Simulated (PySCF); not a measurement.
# C₂H₈FPSi₂: what the fields show

```yaml
atoms:
  - { symbol: C, position_ang: [-2.7167, 0.5456, -0.5352] }
  - { symbol: C, position_ang: [-2.1781, 0.0093, 0.5483] }
  - { symbol: Si, position_ang: [-0.3403, 0.0661, 0.9406] }
  - { symbol: F, position_ang: [0.0379, -1.4003, 1.5308] }
  - { symbol: P, position_ang: [0.8143, 0.5836, -0.9001] }
  - { symbol: Si, position_ang: [2.8346, -0.2204, -0.3910] }
  - { symbol: H, position_ang: [-3.7749, 0.5061, -0.7425] }
  - { symbol: H, position_ang: [-2.1058, 1.0490, -1.2698] }
  - { symbol: H, position_ang: [-2.8180, -0.4906, 1.2645] }
  - { symbol: H, position_ang: [0.0228, 0.9478, 2.0438] }
  - { symbol: H, position_ang: [0.4041, -0.5235, -1.6180] }
  - { symbol: H, position_ang: [2.8128, -1.5237, 0.2734] }
  - { symbol: H, position_ang: [3.5519, -0.3278, -1.6618] }
  - { symbol: H, position_ang: [3.4546, 0.7784, 0.4799] }
```

Geometry: GFN2-xTB.

Level of theory: B3LYP/def2-SVPD, SCF density, gas phase in PySCF 2.14.0.

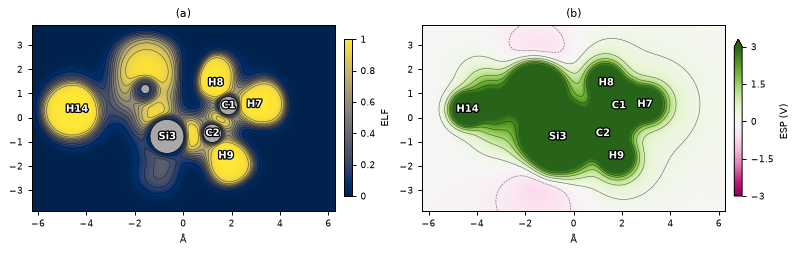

Figure 1. (a) electron localisation function; (b) molecular electrostatic potential on the plane of atoms Si3, C2 and H9. Grey discs cover the atomic cores in the ELF map.

### Describe what can be read from this map.

The section cuts through C, Si and H sites. C–C (1.32 Å): the ELF peaks at about 0.95 between the atoms: a multiple bond. C–Si (1.88 Å): the ELF peaks at about 1 between the atoms; localised, covalent bonding. C–H (1.08 Å): the ELF climbs to about 1 towards the hydrogen, as it does in any bond to H (a covalent bond by its length). The ELF also peaks beside P5, away from the bonds: lone-pair regions. In this plane, outside the dense part of the molecule, the potential is most negative (−0.7 V) near F4, which lies off the plane.

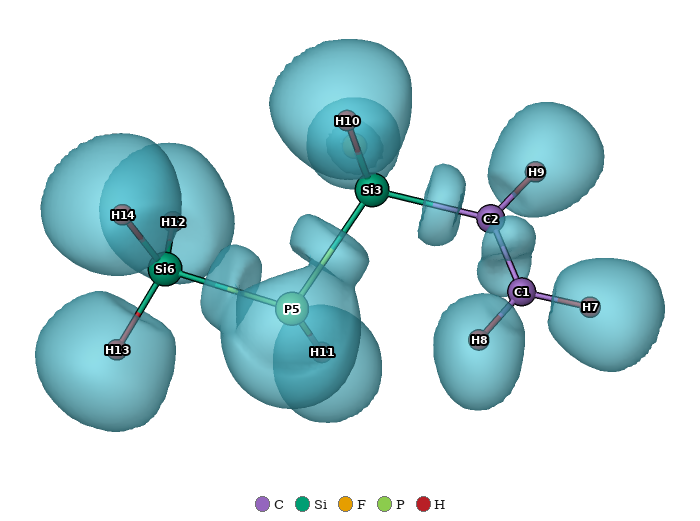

Figure 2. Isosurface of the electron localisation function at 0.8 (cyan), seen at a tilt. Only the valence region is drawn (cores and ρ < 0.01 e/Å³ removed).

### Describe the localisation domains.

The surface consists of one region between bonded C–C atoms (shared pairs), one region between bonded C–Si atoms (shared pairs), eight regions around hydrogen nuclei, one region on P in which the atom's valence shell and bonds are merged and one region wrapped around F (its lone pairs, merged into a ring or cap). Profiles from the grid: Si–F (1.63 Å): the ELF peaks at about 0.85 in the valence shell of F, 0.6 Å from its nucleus, and is about 0.45 at the midpoint.

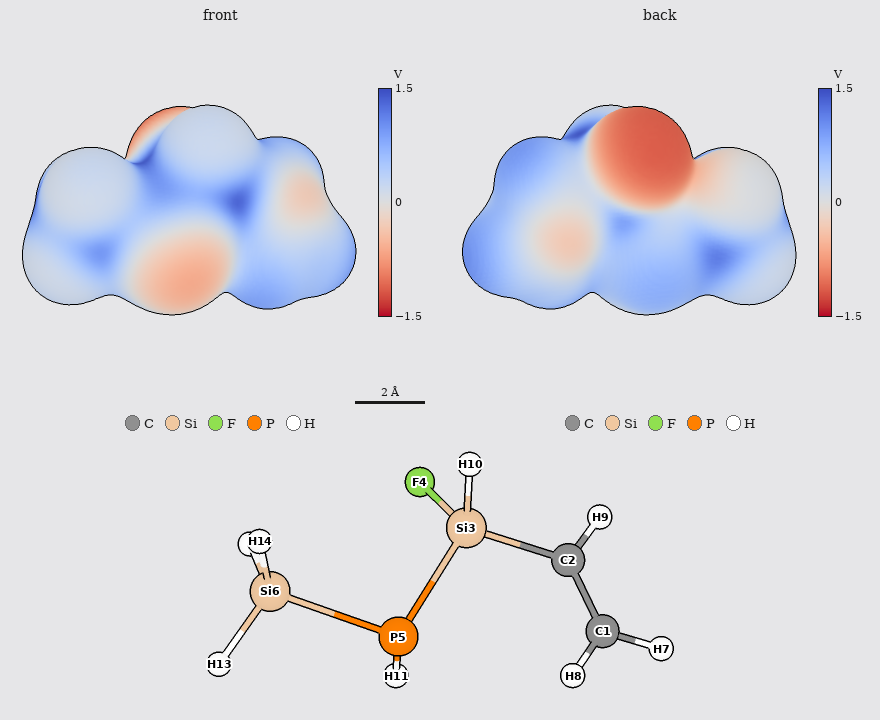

Figure 3. The molecular electrostatic potential painted on the density surface at 0.002 e/bohr³, seen from the front and from behind; red is negative and blue positive. The bare structure is drawn below in the same view.

### Describe the electrostatic potential map.

The most negative region (about −1.1 V, or −25 kcal/mol for a unit charge) lies over F4, the most positive (about +1.3 V, or +30 kcal/mol for a unit charge) over Si3 and Si6.

### What dipole moment does the calculation give?

Its dipole moment is 1.28 D.

Run time: the TDDFT B3LYP/def2-SVPD run behind this (14 atoms in its input) needed 56 s of wall time on one thread of Arm Neoverse N1, with a peak memory of 0.75 GiB. The host was shared with other jobs, which can slow a run.
